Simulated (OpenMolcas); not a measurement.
**MgNH2Cl (SMILES [NH2][Mg][Cl]) at HF/def2-TZVPPD (RICD fitting, PCM cyclohexane)**

What is the energy difference between two shapes of MgNH2Cl at HF/def2-TZVPPD (RICD fitting, PCM cyclohexane)? 

The results are computed with OpenMolcas 26.06.

1 further run of the same task is left out (set aside as unsound or not needed).

## (1) Starting point

MgNH2Cl has 5 atoms, charge 0, and is taken as a singlet. SMILES: `[NH2][Mg][Cl]`. The shape is that of a PBE0-D4/def2-TZVP optimisation.

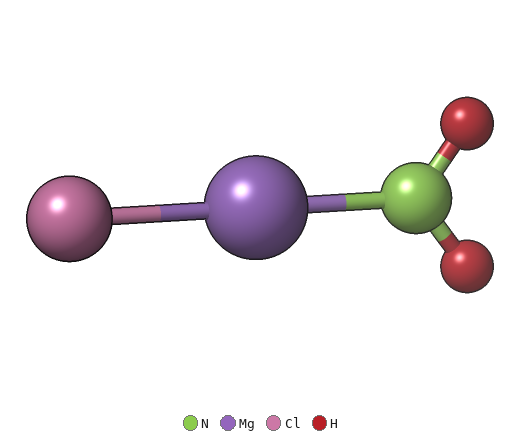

Viewed from a chosen angle; nitrogen green, magnesium purple, chlorine pink, hydrogen red.

## (2) Energy and gradient at HF/def2-TZVPPD (RICD fitting, PCM cyclohexane)

Contents of struct.xyz:

```xyz
5

N     -0.617700     0.544600    -0.444600
Mg     0.624500    -0.561800     0.418000
Cl     2.072300    -1.850800     1.423300
H     -0.787700     1.519100    -0.248100
H     -1.241500     0.275300    -1.190000
```

Contents of calc.input:

```
&gateway
baslib
$CurrDir
coord
struct.xyz
basis
def2-TZVPPD
group
NoSym
ricd
acd
rf-input
PCM-Model
Solvent=cyclohexane
End of RF-Input
&seward
&scf
prorbitals
1 2
&alaska
```

The basis set def2-TZVPPD is read from a file made from the Basis Set Exchange's data (not shown).

On the command line:

```
$ export MOLCAS_MEM=1860
$ pymolcas calc.input > calc.log
```

Log:

```text
--- Start Module: gateway ---
[...]
--- Stop Module: gateway /rc=_RC_ALL_IS_WELL_ ---
[...]
      Basis functions          157
[...]
--- Start Module: scf ---
[...]
       Convergence after  11 Iterations
[...]
::    Total SCF energy                               -714.8803615580
[...]
      Total spin, S                                     0.0000000000
[...]
      Total electronic charge=   38.000000
      Total            charge=   -0.000000
[...]
      Dipole Moment (debye):
      Origin of the operator (angstrom)=    1.0237   -0.9171    0.6952
                   X= -1.6289E+00               Y=  1.4475E+00               Z= -1.1272E+00           Total=  2.4534E+00
      Quadrupole Moment (debye*angstrom):
[...]
--- Stop Module: scf /rc=_RC_ALL_IS_WELL_ ---
[...]
--- Start Module: alaska ---
[...]
 *              Molecular gradients               *
 **************************************************
  Irreducible representation: a
 ------------------------------------------------------------------------------------------
                              X                       Y                       Z
 ------------------------------------------------------------------------------------------
  N1                1.09162530169504E-02   -9.64957696699020E-03    7.56328530569195E-03
  MG2               2.47621849902790E-03   -2.40060772965700E-03    1.72243354821777E-03
  CL3              -5.80815657324329E-03    5.28053919933491E-03   -4.06745301439493E-03
  H4               -8.92624263022723E-04    9.62109472318051E-03    2.77233733253723E-03
  H5               -5.76873556674862E-03   -3.74274674556707E-03   -7.35241001610554E-03
 ------------------------------------------------------------------------------------------
--- Stop Module: alaska /rc=_RC_ALL_IS_WELL_ ---
[...]
```

It took 16 s on 1 thread of Arm Neoverse V2, shared host; peak memory 0.37 GiB.

## (3) The distorted shape

Contents of struct.xyz:

```xyz
5

N     -0.465724     0.465646    -0.392026
Mg     0.512907    -0.578204     0.523241
Cl     1.961183    -1.926410     1.401473
H     -0.979527     1.514808    -0.188576
H     -1.251768     0.301363    -1.193031
```

Contents of calc.input:

```
* ClH2MgN Hartree-Fock
>>> EXPORT MOLCAS_PRINT=2
&GATEWAY
BasLib = $CurrDir
Coord = struct.xyz
Basis = def2-TZVPPD
Group = NoSym
RICD
aCD
RF-Input
PCM-Model
Solvent=cyclohexane
End of RF-Input
&SEWARD
&SCF
PrOrbitals = 1 2
&ALASKA
```

The basis set def2-TZVPPD is read from a file made from the Basis Set Exchange's data (not shown).

On the command line:

```
$ export MOLCAS_MEM=1860
$ pymolcas calc.input > calc.log
```

Log:

```text
--- Start Module: gateway ---
[...]
--- Stop Module: gateway /rc=_RC_ALL_IS_WELL_ ---
[...]
      Basis functions          157
[...]
--- Start Module: scf ---
[...]
       Convergence after  11 Iterations
[...]
::    Total SCF energy                               -714.8241218018
[...]
      Total spin, S                                     0.0000000000
[...]
      Total electronic charge=   38.000000
      Total            charge=   -0.000000
[...]
      Dipole Moment (debye):
      Origin of the operator (angstrom)=    0.9618   -0.9721    0.7293
                   X= -2.9037E+00               Y=  1.9274E+00               Z= -6.0650E-01           Total=  3.5375E+00
      Quadrupole Moment (debye*angstrom):
[...]
--- Stop Module: scf /rc=_RC_ALL_IS_WELL_ ---
[...]
--- Start Module: alaska ---
[...]
 *              Molecular gradients               *
 **************************************************
  Irreducible representation: a
 ------------------------------------------------------------------------------------------
                              X                       Y                       Z
 ------------------------------------------------------------------------------------------
  N1                1.75380466495330E-01   -1.43744854980185E-01    9.88122301797754E-02
  MG2              -4.67788680440546E-02    4.83426361701276E-02   -4.39417199215490E-02
  CL3              -9.57973849712523E-03    9.49012409684258E-03   -7.02797828116886E-03
  H4               -5.39404250474547E-02    7.90646269919075E-02    3.30587181646713E-03
  H5               -6.31471787879931E-02    4.98933394429515E-03   -5.09275494838701E-02
 ------------------------------------------------------------------------------------------
--- Stop Module: alaska /rc=_RC_ALL_IS_WELL_ ---
[...]
```

Run time: 16 s. Hardware: 1 thread of Arm Neoverse V2, shared host; peak memory 0.37 GiB.

## (4) What came out

Level: HF/def2-TZVPPD (RICD fitting, PCM cyclohexane).

| quantity | value |
| --- | --- |
| first shape: total energy | -714.88036 Eh |
| first shape: dipole moment | 2.45 D |
| first shape: HOMO energy | -9.75 eV |
| first shape: LUMO energy | 0.91 eV |
| first shape: HOMO–LUMO gap | 10.66 eV |
| first shape: largest force on an atom | 0.844 eV/Å |
| distorted shape: total energy | -714.82412 Eh |
| distorted shape: dipole moment | 3.54 D |
| distorted shape: HOMO energy | -10.19 eV |
| distorted shape: LUMO energy | 0.92 eV |
| distorted shape: HOMO–LUMO gap | 11.11 eV |
| distorted shape: largest force on an atom | 12.720 eV/Å |
| energy change with the atoms displaced | 1.530 eV |

**Reading.** With the atoms displaced the energy rises by 1.53 eV (148 kJ/mol). The first shape isn't relaxed at this level, so the change isn't measured from a minimum. The largest force (first shape) is 0.84 eV/Å: the shape isn't a stationary point for this species at this level. Mulliken charges (distorted shape) run from -0.73 on N1 to +1.19 on Mg2; in a basis this large or diffuse they mean little.
